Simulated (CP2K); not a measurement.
Carbon suboxide has these distinct C atoms: C2 (bonded to C and O) and C3 (bonded to 2 C).

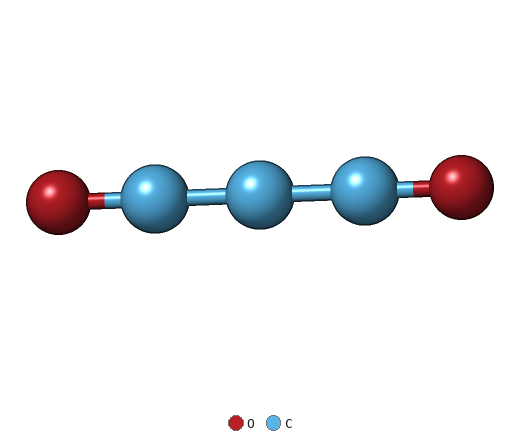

The molecule (oxygen red, carbon blue).

```xyz
5

O    -2.1796   -0.2218    1.1129
C    -1.1353   -0.1164    0.5804
C     0.0000    0.0000    0.0000
C     1.1353    0.1164   -0.5804
O     2.1796    0.2218   -1.1129
```

Their partial C K spectra (CP2K XAS_TDP, all-electron GAPW, PBEh(45%), aug-cc-pVTZ, TDA, GW2X-corrected core level, no relativity) are given in random order, each times the number of alike atoms.

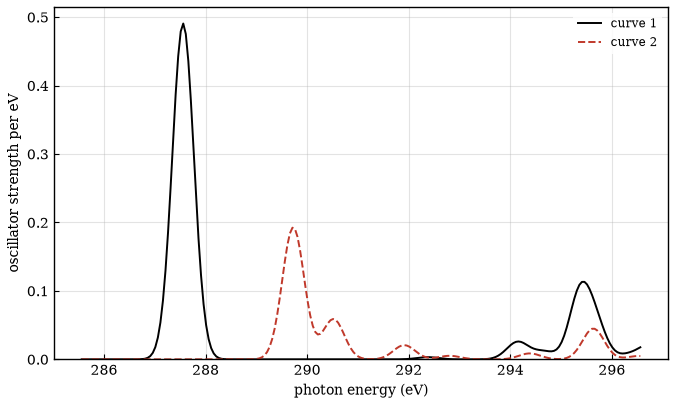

Gaussian full width 0.5 eV, oscillator strength per eV, alike atoms added, rows of zeros left out.

**Question.** Which curve belongs to which atom?

Curve 1: C2 (bonded to C and O), leading line at 287.56 eV (f = 0.131 an atom), ionisation energy 295.08 eV, term value 7.52 eV. Curve 2: C3 (bonded to 2 C), leading line at 289.71 eV (f = 0.094 an atom), ionisation energy 290.98 eV, term value 1.27 eV. The leading line of an atom is its first one with 35 % of the strongest within 2.5 eV of its lowest line over the strength cut. A line lies at the core ionisation energy, which rises as an atom loses charge to its neighbours or to a π system, less the term value, which is large for a low π* or σ* orbital with weight on that atom.

Measured cost: 33 s on 2 threads of Arm Neoverse V2, shared host (CP2K, core-level spectrum, PBEh(45%), all-electron, C3O2, 5 atoms, basis aug-cc-pVTZ).

[Banner, clock and machine lines of the logs are left out without a mark of their own.]

[Logs are printed without paths, hosts, clocks, repeated set-up lines and the standing remarks that a program may print on its own settings, such as how far it seeks lower states.]

[Hosts, paths, dates, database ids (printed as entryN), source tags and the programs' standing remarks are cut or masked in the printed files.]
